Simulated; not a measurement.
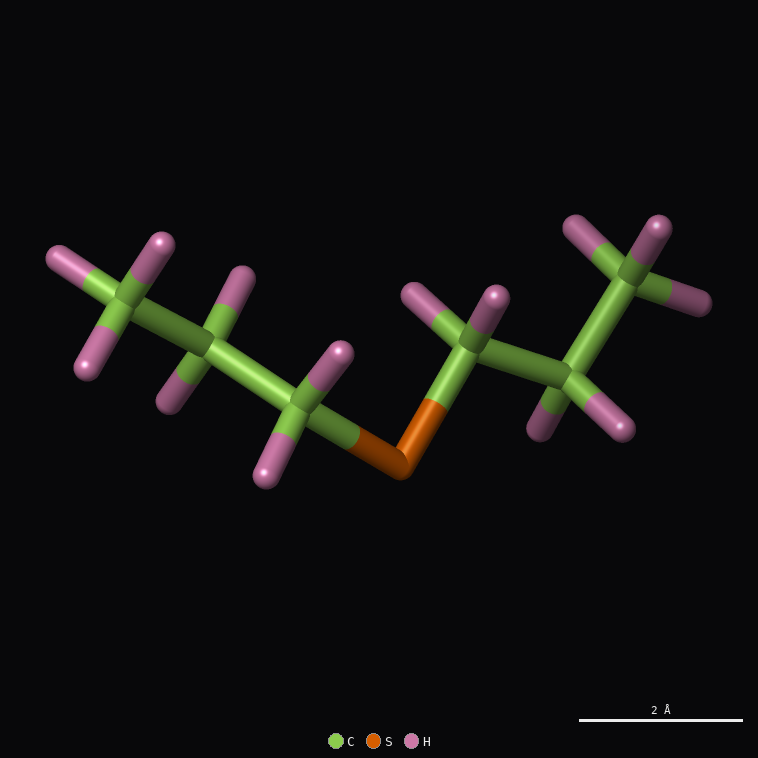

Starting geometry of the run.

Input:

```yaml
crystal:
  periodic: [false, false, false]
  atoms:
    - {symbol: C, position_ang: [-0.827796, -3.395563, -0.612279]}
    - {symbol: C, position_ang: [-0.243321, -2.017104, -0.874760]}
    - {symbol: C, position_ang: [0.794642, -1.631443, 0.164641]}
    - {symbol: S, position_ang: [1.587563, -0.032887, -0.095143]}
    - {symbol: C, position_ang: [0.230446, 1.088071, 0.307688]}
    - {symbol: C, position_ang: [0.720622, 2.524828, 0.284139]}
    - {symbol: C, position_ang: [-0.388923, 3.511124, 0.607556]}
    - {symbol: H, position_ang: [-1.316302, -3.439802, 0.365218]}
    - {symbol: H, position_ang: [-0.049602, -4.163843, -0.626791]}
    - {symbol: H, position_ang: [-1.571271, -3.661772, -1.366827]}
    - {symbol: H, position_ang: [-1.046760, -1.274301, -0.884278]}
    - {symbol: H, position_ang: [0.219725, -1.982175, -1.865209]}
    - {symbol: H, position_ang: [1.616613, -2.353573, 0.161608]}
    - {symbol: H, position_ang: [0.363697, -1.649486, 1.171444]}
    - {symbol: H, position_ang: [-0.151795, 0.833593, 1.301905]}
    - {symbol: H, position_ang: [-0.584363, 0.960888, -0.410491]}
    - {symbol: H, position_ang: [1.139057, 2.745393, -0.703328]}
    - {symbol: H, position_ang: [1.541893, 2.635486, 0.999163]}
    - {symbol: H, position_ang: [-1.207392, 3.437270, -0.113949]}
    - {symbol: H, position_ang: [-0.021095, 4.539349, 0.588114]}
    - {symbol: H, position_ang: [-0.805647, 3.325968, 1.601566]}
basis:
  gaussian: {orbitals: def2-SVP}
hamiltonian: {xc: {name: revPBE}, dispersion: d3bjatm}
md: {timestep: 2 fs, n_steps: 20, ensemble: nvt_nose_hoover, temperature: 500, initial_velocities: maxwell_boltzmann, seed: 847}
```

Command:

```sh
dft run in.yaml --threads 2 --pin off --events-out ev --progress --plain --max-ram 22528MiB --backend cuda --devices 0, --max-vram 18GiB
```

What the program printed (its end):

```
mean field -17273.42478490 eV, -634.7866524974 hartree, gradient 9.6e-6 eV, S^2 0.000000; 0 other end points of the search recorded, 0 dependent functions left out
the calculation of the forces begins
reference -17273.42483928 eV, -634.7866544957 hartree; 33, 33 occupied and 139, 139 virtual orbitals, 1965 factors
1965 factors; their error is unknown
mean field -17273.42478490 eV, -634.7866524974 hartree, gradient 2.4e-5 eV, S^2 0.000000; 1 other end points of the search recorded, 0 dependent functions left out
the calculation of the forces begins
reference -17273.42483928 eV, -634.7866544957 hartree; 33, 33 occupied and 139, 139 virtual orbitals, 1965 factors
md step    20: t =    40.00 fs  T =   250.0 K  F+E_penalty+E_count = -17274.61652918 eV  E_kin = 0.613989 eV  conserved = -17274.04572037 eV  (32 SCF iters, 5 dispersion substeps)
Total energy: -17274.61658356 eV, -634.8304502902 hartree
Atom 0 at    -0.816953    -3.484979    -0.829293 Å, force     1.464859    -0.863308     0.166118 eV/Å
Atom 1 at    -0.359309    -2.071475    -0.716508 Å, force     0.028859     2.333721     2.504478 eV/Å
Atom 2 at     0.868692    -1.715685     0.255245 Å, force     1.028840    -1.253179    -1.927872 eV/Å
Atom 3 at     1.619372    -0.039172    -0.080729 Å, force    -0.369132    -0.212804     0.143859 eV/Å
Atom 4 at     0.199171     1.084155     0.395568 Å, force     1.558197     0.991437     0.918426 eV/Å
Atom 5 at     0.611987     2.596297     0.162591 Å, force     1.648373    -1.507602     0.769695 eV/Å
Atom 6 at    -0.331677     3.677586     0.598130 Å, force    -1.594373    -0.127393    -0.605919 eV/Å
Atom 7 at    -1.501411    -3.781989    -0.059501 Å, force    -1.019937    -0.287918     0.746889 eV/Å
Atom 8 at     0.006746    -4.240551    -0.777026 Å, force    -0.000459     0.262077    -0.248580 eV/Å
Atom 9 at    -1.246413    -3.510666    -1.812128 Å, force    -0.898231    -0.751688    -0.928650 eV/Å
Atom 10 at    -1.276461    -1.458116    -0.287046 Å, force     1.436007    -0.619048    -1.059065 eV/Å
Atom 11 at    -0.080583    -1.708833    -1.711320 Å, force     0.048720     0.461505    -0.265904 eV/Å
Atom 12 at     1.765258    -2.485215     0.087304 Å, force    -1.450967     1.375346     0.063221 eV/Å
Atom 13 at     0.649598    -1.808462     1.312620 Å, force    -0.465810     0.009155     0.824960 eV/Å
Atom 14 at     0.020743     0.923535     1.493644 Å, force    -0.263433     0.004282    -0.499199 eV/Å
Atom 15 at    -0.631260     0.780412    -0.218326 Å, force    -1.039366    -0.077412    -0.364799 eV/Å
Atom 16 at     0.948680     2.706168    -0.852286 Å, force    -0.387058     0.134118    -1.598074 eV/Å
Atom 17 at     1.642551     2.757469     0.594185 Å, force    -0.560181    -0.232452     0.661507 eV/Å
Atom 18 at    -1.244127     3.710027    -0.084962 Å, force     0.627606     0.088410     0.524186 eV/Å
Atom 19 at     0.136170     4.664783     0.591661 Å, force     0.262267     0.455080    -0.185868 eV/Å
Atom 20 at    -0.718932     3.533007     1.616948 Å, force    -0.054782    -0.182326     0.360593 eV/Å
Dipole moment:    -0.304364    -0.054652     0.078835 e Å
```

The calculation finished and met its thresholds.

Time and hardware: the run behind this (21 atoms in its input) needed 28 s (wall time) on one NVIDIA H100 GPU, with 2 threads of AMD EPYC 7R13. The host and GPU were shared, so the time is rough. The program was a development build.
